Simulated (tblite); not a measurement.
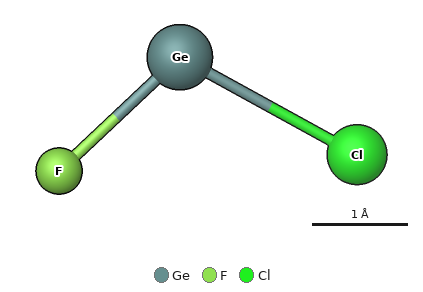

*The input geometry (ball-and-stick view, seen on its broad side). Sticks mark near contacts.*

Bond lengths as drawn: Cl–Ge 2.15 Å and F–Ge 1.75 Å.

Run report: GeClF, geometry relaxation

The run: geometry relaxation of GeClF, multiplicity 3. Method and program: GFN2-xTB geometry optimisation, gas phase (tblite 0.8.0).

What the program printed
```
step      E/eV     max force
  0    -304.31046    1.354
  1    -304.35760    0.924
  2    -304.41163    0.234
  3    -304.41637    0.143
  4    -304.41707    0.103
  5    -304.41759    0.088
  6    -304.41835    0.095
  7    -304.41893    0.102
  8    -304.41942    0.111
  9    -304.42011    0.120
 10    -304.42128    0.123
 11    -304.42262    0.093
 12    -304.42326    0.042
 13    -304.42338    0.011
 14    -304.42339    0.001
```

Trajectory as extended XYZ (Å, eV, eV/Å), 15 frames, from step=0 to step=14
```
3
Properties=species:S:1:pos:R:3:forces:R:3 step=0 energy=-304.31046
Ge   -0.1952    0.7411    0.0194    0.4660   1.2320   0.0380
F    -1.4689   -0.4571   -0.0220   -0.9750  -0.9390  -0.0320
Cl    1.6964   -0.2907    0.0004    0.5090  -0.2930  -0.0060
3
Properties=species:S:1:pos:R:3:forces:R:3 step=1 energy=-304.35760
Ge   -0.1886    0.7587    0.0199    0.2460   0.8650   0.0260
F    -1.4828   -0.4705   -0.0224   -0.6740  -0.6320  -0.0220
Cl    1.7037   -0.2949    0.0003    0.4280  -0.2330  -0.0040
3
Properties=species:S:1:pos:R:3:forces:R:3 step=2 energy=-304.41163
Ge   -0.1768    0.7997    0.0212   -0.0380   0.1920   0.0050
F    -1.5148   -0.5006   -0.0235   -0.1820  -0.1100  -0.0040
Cl    1.7240   -0.3059    0.0001    0.2200  -0.0810  -0.0010
3
Properties=species:S:1:pos:R:3:forces:R:3 step=3 energy=-304.41637
Ge   -0.1748    0.8128    0.0216   -0.0740   0.0100   0.0000
F    -1.5256   -0.5096   -0.0238   -0.0670   0.0150   0.0000
Cl    1.7328   -0.3100    0.0000    0.1410  -0.0260   0.0000
3
Properties=species:S:1:pos:R:3:forces:R:3 step=4 energy=-304.41707
Ge   -0.1753    0.8166    0.0217   -0.0670  -0.0470  -0.0020
F    -1.5298   -0.5119   -0.0239   -0.0360   0.0490   0.0010
Cl    1.7375   -0.3115    0.0000    0.1030  -0.0010   0.0010
3
Properties=species:S:1:pos:R:3:forces:R:3 step=5 energy=-304.41759
Ge   -0.1770    0.8178    0.0217   -0.0440  -0.0760  -0.0020
F    -1.5329   -0.5122   -0.0239   -0.0270   0.0580   0.0020
Cl    1.7423   -0.3123    0.0000    0.0700   0.0180   0.0010
3
Properties=species:S:1:pos:R:3:forces:R:3 step=6 energy=-304.41835
Ge   -0.1808    0.8165    0.0216    0.0100  -0.0940  -0.0030
F    -1.5375   -0.5104   -0.0239   -0.0310   0.0500   0.0010
Cl    1.7508   -0.3129    0.0000    0.0200   0.0440   0.0010
3
Properties=species:S:1:pos:R:3:forces:R:3 step=7 energy=-304.41893
Ge   -0.1843    0.8125    0.0215    0.0610  -0.0820  -0.0020
F    -1.5412   -0.5071   -0.0238   -0.0500   0.0240   0.0000
Cl    1.7579   -0.3122    0.0001   -0.0110   0.0580   0.0020
3
Properties=species:S:1:pos:R:3:forces:R:3 step=8 energy=-304.41942
Ge   -0.1862    0.8068    0.0213    0.0970  -0.0540  -0.0010
F    -1.5449   -0.5033   -0.0237   -0.0710  -0.0050  -0.0010
Cl    1.7635   -0.3103    0.0002   -0.0250   0.0590   0.0020
3
Properties=species:S:1:pos:R:3:forces:R:3 step=9 energy=-304.42011
Ge   -0.1867    0.7986    0.0211    0.1190  -0.0180   0.0000
F    -1.5512   -0.4987   -0.0236   -0.0900  -0.0340  -0.0010
Cl    1.7703   -0.3067    0.0003   -0.0290   0.0520   0.0010
3
Properties=species:S:1:pos:R:3:forces:R:3 step=10 energy=-304.42128
Ge   -0.1845    0.7848    0.0207    0.1200   0.0270   0.0010
F    -1.5651   -0.4921   -0.0235   -0.0970  -0.0600  -0.0020
Cl    1.7820   -0.2995    0.0006   -0.0220   0.0330   0.0010
3
Properties=species:S:1:pos:R:3:forces:R:3 step=11 energy=-304.42262
Ge   -0.1788    0.7688    0.0203    0.0790   0.0500   0.0020
F    -1.5865   -0.4858   -0.0235   -0.0710  -0.0580  -0.0020
Cl    1.7976   -0.2898    0.0009   -0.0070   0.0080   0.0000
3
Properties=species:S:1:pos:R:3:forces:R:3 step=12 energy=-304.42326
Ge   -0.1734    0.7613    0.0201    0.0250   0.0330   0.0010
F    -1.6020   -0.4840   -0.0235   -0.0280  -0.0280  -0.0010
Cl    1.8078   -0.2841    0.0012    0.0020  -0.0040   0.0000
3
Properties=species:S:1:pos:R:3:forces:R:3 step=13 energy=-304.42338
Ge   -0.1718    0.7623    0.0201    0.0040   0.0110   0.0000
F    -1.6049   -0.4853   -0.0235   -0.0050  -0.0080   0.0000
Cl    1.8091   -0.2838    0.0012    0.0010  -0.0030   0.0000
3
Properties=species:S:1:pos:R:3:forces:R:3 step=14 energy=-304.42339
Ge   -0.1717    0.7642    0.0202    0.0000   0.0010   0.0000
F    -1.6039   -0.4863   -0.0236    0.0000   0.0000   0.0000
Cl    1.8080   -0.2847    0.0011    0.0000   0.0000   0.0000
```

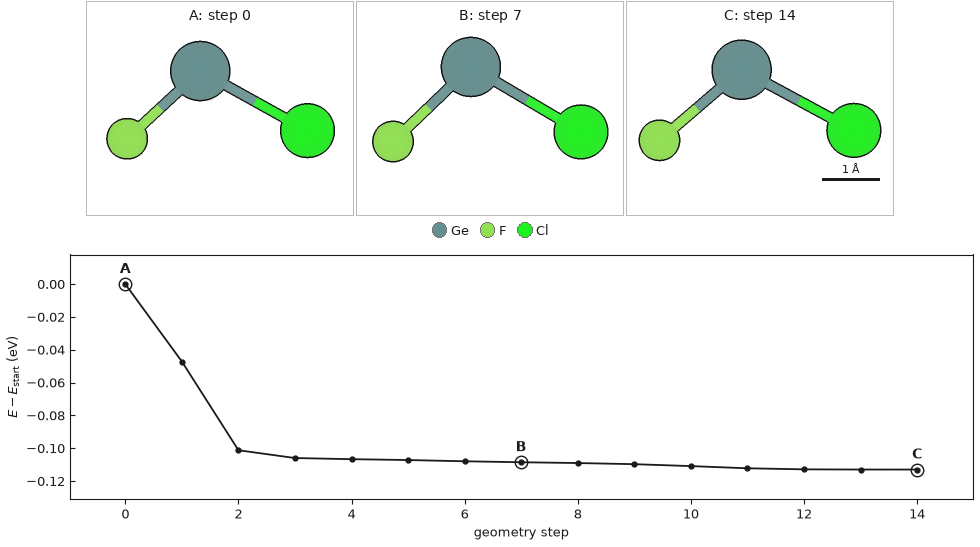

*Frames of the relaxation (ball-and-stick view, seen on its broad side) above the curves, on which the letters mark them (steps are counted from 0).*

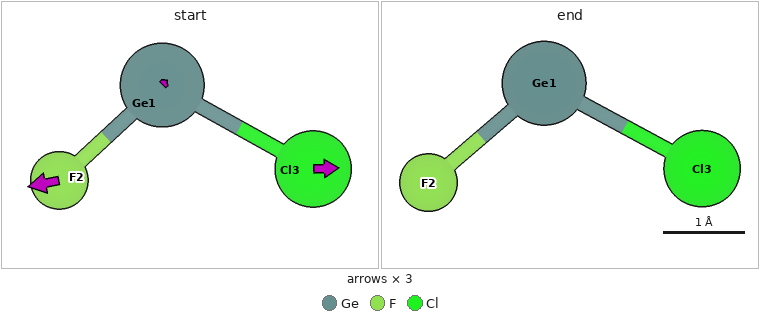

*Before (left) and after (right) the relaxation, at one scale (ball-and-stick view, seen on its broad side). The pink arrows give the displacements, magnified 3 times.*

After 14 geometry steps the energy has fallen by 0.113 eV. Largest force component: 1.2 eV/Å at the start, 0.001 eV/Å at the end. The largest move after the best rigid fit is that of F2, 0.14 Å. Largest moves by element: F 0.14 Å, Cl 0.11 Å, Ge 0.03 Å. Among the contacts that change: Ge1–F2 1.749 → 1.902 Å, Ge1–Cl3 2.155 → 2.240 Å. Among the angles that change: F2–Ge1–Cl3 108.1° → 110.9°. (Atoms are counted from 1 in the order of the input.)

This output came from the following input.

Input
```
{"job": {"kind": "relax", "xc": "GFN2-xTB", "basis": "xTB"}, "charge": 0, "multiplicity": 3}
Ge    -0.195213     0.741055     0.019403
F     -1.468863    -0.457128    -0.021985
Cl     1.696445    -0.290698     0.000357
```

The first line tells a small driver script what to run in tblite; the rest is the geometry in Å.

Launch command:
```bash
OMP_NUM_THREADS=1 python <driver script> task.json out
```

Summary

| quantity | value |
| --- | --- |
| outcome | converged |
| total energy | −304.4234 eV |
| hardware | 1 CPU thread, shared host |
| peak memory | 0.18 GiB |

Time and hardware: the GFN2-xTB geometry optimisation behind this (3 atoms in its input) took 0.42 s on one thread of Arm Neoverse V2. The machine was shared, so the time is rough.
